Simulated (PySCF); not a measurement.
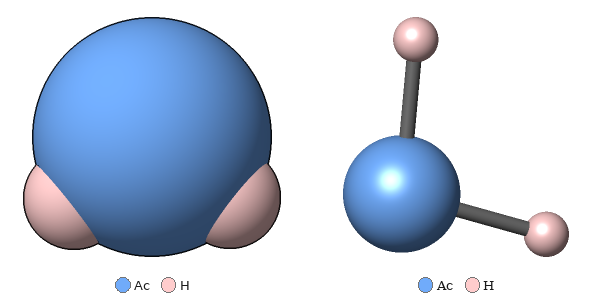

Both panels show the same species.

State: charge +1, singlet.

Count the atoms of each element.

AcH₂⁺, 3 atoms: 1 actinium and 2 hydrogen.

How many bonds of each kind are drawn?

2 Ac–H. Sticks follow a distance rule.

Which point group does it belong to?

C2v.

The parts below concern this one geometry. Atoms keep their numbers from picture to picture. Computed geometry: PBE0/RSC97/def2-TZVP with core potentials optimisation.

Geometry

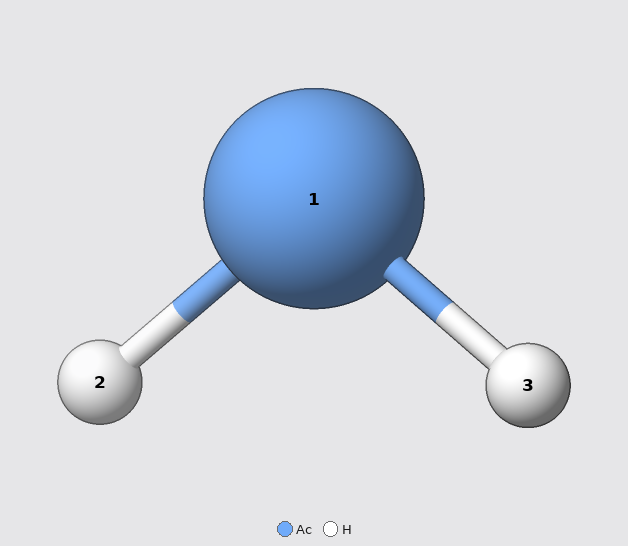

Atoms carry their numbers in the input.

Estimate the angles H2–Ac1–H3.

```
    angle  degrees
H2–Ac1–H3    102.9
```

Levels of theory compared

Program: PySCF 2.14.0.

Compare vertical IP (eV) at these levels: HF/RSC97/def2-TZVP with core potentials; MP2/RSC97/def2-TZVP with core potentials; PBE/RSC97/def2-TZVP with core potentials; PBE0/RSC97/def2-TZVP with core potentials.

```json
{"level": "HF/RSC97/def2-TZVP with core potentials", "vertical IP (eV)": "13.54"}
{"level": "MP2/RSC97/def2-TZVP with core potentials", "vertical IP (eV)": "14.03"}
{"level": "PBE/RSC97/def2-TZVP with core potentials", "vertical IP (eV)": "14.04"}
{"level": "PBE0/RSC97/def2-TZVP with core potentials", "vertical IP (eV)": "14.17"}
```

Vibrations

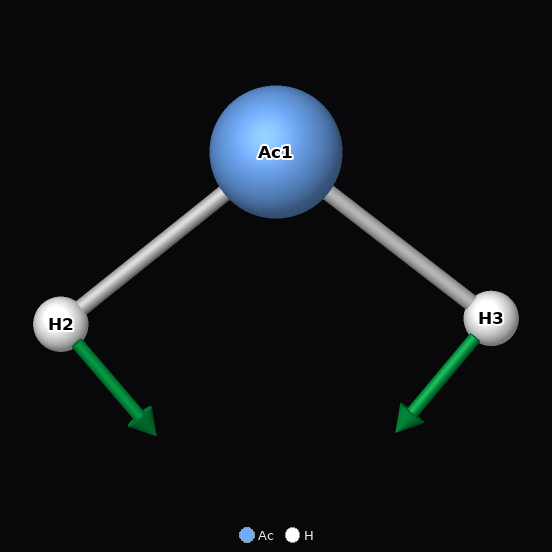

The arrows show one normal mode. Harmonic vibrations computed with RKS-based PBE0, Ac Stuttgart RSC 1997 with ECP60, H def2-TZVP; scalar-relativistic core potentials; density fitting (PySCF 2.14.0) at a stationary point of the same level.

What kind of motion is it?

Mostly H–Ac–H bending.

Estimate its harmonic wavenumber.

455 cm⁻¹, symmetry a1 in C2v, infrared intensity 78 km/mol; it is mode 1 of 3 counted from the lowest.

Charges

The questions are on atomic polar tensor charges. Level of theory: RKS-based PBE0, Ac Stuttgart RSC 1997 with ECP60, H def2-TZVP; scalar-relativistic core potentials; density fitting (PySCF 2.14.0).

Give the atomic polar tensor charges atom by atom.

| atom | value (e) |
| --- | --- |
| Ac1 | 1.86 |
| H2 | −0.43 |
| H3 | −0.43 |

The search tried a few shapes and spins; others may lie lower.

Time and hardware: 6 timed runs behind this (inputs of 3 atoms) took 2.4 to 31 s of wall time each (median 16 s), on 2 to 4 threads of Intel Xeon 6975P-C (Granite Rapids), where recorded. Some hosts were shared with other jobs.
